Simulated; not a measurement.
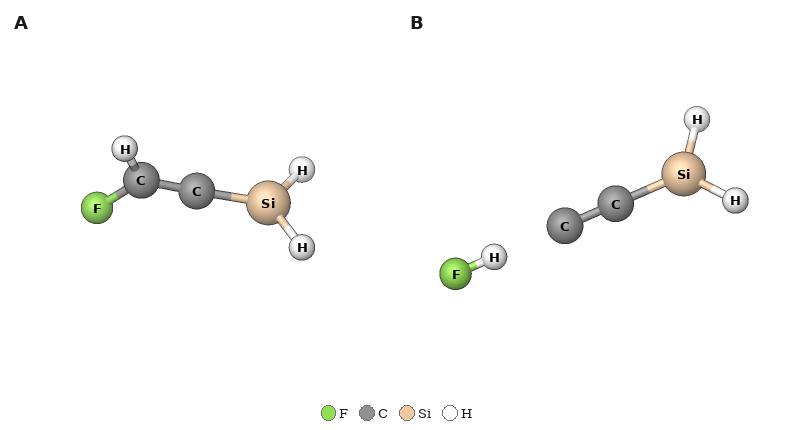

2 stationary structures of one formula. Geometries: PBE0-D4/def2-TZVP. Electronic energies: r2SCAN-D4/def2-TZVPP, without zero-point energy. No frequency run is at hand to confirm each as a minimum. Each is one conformer, not always the lowest.

**Rank them by energy, lowest first.**

A is lowest (Cs); B lies 1.767 eV above it.

Of two timed runs behind this (r2SCAN-D4/def2-TZVPP; inputs of 7 atoms), the shorter needed 2 s of wall time and the longer 2.4 s, on 2 threads of AMD EPYC 7R13. The hosts were shared, so the times are rough. The program was a development build.
